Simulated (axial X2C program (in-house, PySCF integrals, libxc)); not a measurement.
Relativistic diatomic calculation for SO⁺

SO⁺, single determinant with Ω = 3/2 (not the lowest found). Computed at this level: PBE0, two-component X2C with atomic mean-field Coulomb and Gaunt terms, S dyall-av3z, O dyall-av3z (cores contracted) (axial X2C program (in-house, PySCF integrals, libxc)).

Input file:
```
{"zs": [16, 8], "q": 1, "bas": ["dyall-av3z", "dyall-av3z"], "levels": ["PBE0", "HF", "PBEsol"], "cc": true, "r0": 1.51, "thr": -2.0, "nmax": 90, "npts": 10, "nst": 2, "ntry": 6}
```

The line is the task of a batch: nuclear charges, charge, bases, the levels to run, a first guess of the distance and further settings. This report covers PBE0 with spin-orbit coupling. The log is that of the reference distance 1.427 Å, started from orbitals converged before.

Hardware: 1 thread of INTEL XEON PLATINUM @ 2.30GHz (Emerald Rapids), 24 GiB of memory available, shared host.

The run was one of a batch that the task file lists, launched with:
```bash
python <driver script> task.json out
```

Output:
```
two-component X2C + atomic mean field  PBE0
basis functions 116  fitting functions 600  grid points 4346
iter        total energy     max residual
   1       -473.895261799     7.78e-05
   2       -473.895261821     7.02e-05
   3       -473.895261834     1.37e-04
   4       -473.895261851     2.68e-05
   5       -473.895261852     2.69e-06
converged
one-electron -739.70613050  Coulomb 252.18873318  exact exchange -8.24275999  xc functional -25.53680909  nuclear repulsion 47.46649124  atomic mean-field constant -0.06478670
```

The points of the curve:

```
R (Å)  E (hartree)  dipole (D; origin at the first atom, positive when the second is positive)  highest filled (eV)  lowest empty (eV)
1.242  −473.825131                                                                        0.04               −15.53             −12.83
1.299  −473.866189                                                                        0.02               −15.80             −13.10
1.341  −473.883789                                                                        0.01               −16.00             −13.30
1.384  −473.892839                                                                        0.01               −16.20             −13.49
1.427  −473.895262                                                                        0.03               −16.38             −13.68
1.477  −473.891736                                                                        0.05               −16.58             −13.88
1.527  −473.883135                                                                        0.09               −16.76             −14.06
1.591  −473.866932                                                                        0.14               −16.97             −14.28
1.670  −473.842849                                                                        0.22               −17.12             −14.13
```

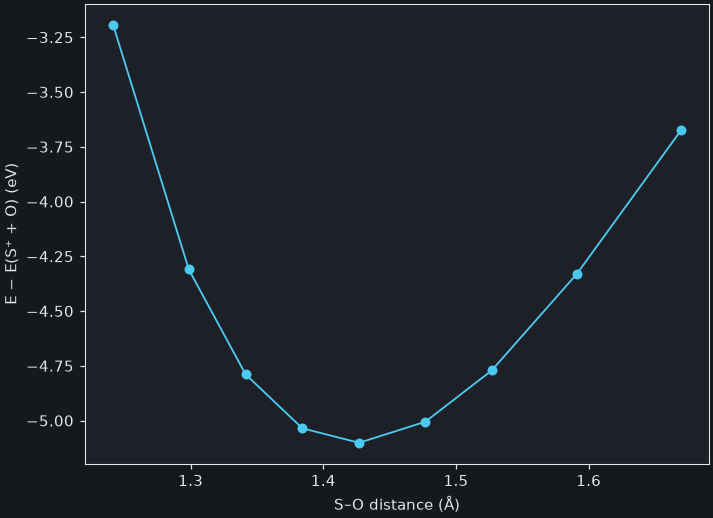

Figure 1. Energy at 9 bond lengths, for one set of occupations held fixed; the line joins the points. A polynomial of degree 6 through 9 points gives rₑ = 1.424 Å, ωₑ = 1398 cm⁻¹, ωₑxₑ = 5.2 cm⁻¹ and Bₑ = 0.7796 cm⁻¹. The minimum lies 5.10 eV below S⁺ + O, each computed as one determinant at the same level.

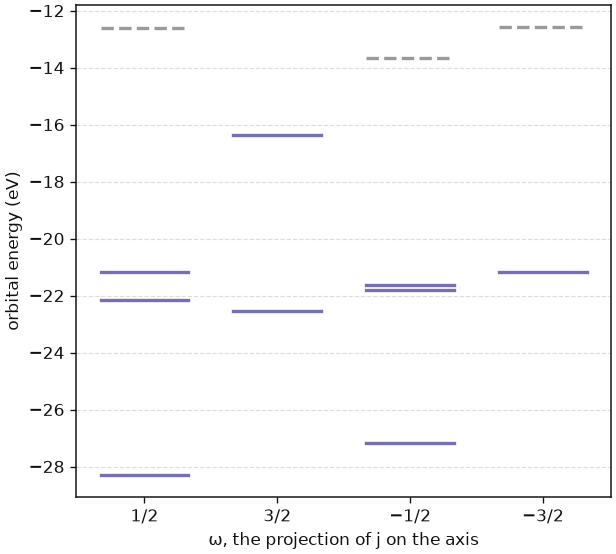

Figure 2. Orbital energies near the frontier at 1.43 Å, filled (solid) and empty (dashed). The highest filled spinor (3/2; 52 % S p, 26 % O p) lies at −16.38 eV, the lowest empty one (−1/2; 50 % S p, 28 % O p) at −13.68 eV.

Results in brief:

- outcome: converged
- bond length rₑ: 1.424 Å
- ωₑ: 1398 cm⁻¹
- energy at the minimum: −473.89527 hartree
- depth below the fragments: 5.10 eV
- wall time: 3.6 s
- peak memory: 0.62 GiB

Notes:

To bear in mind: 9 of the 10 points asked for were kept.
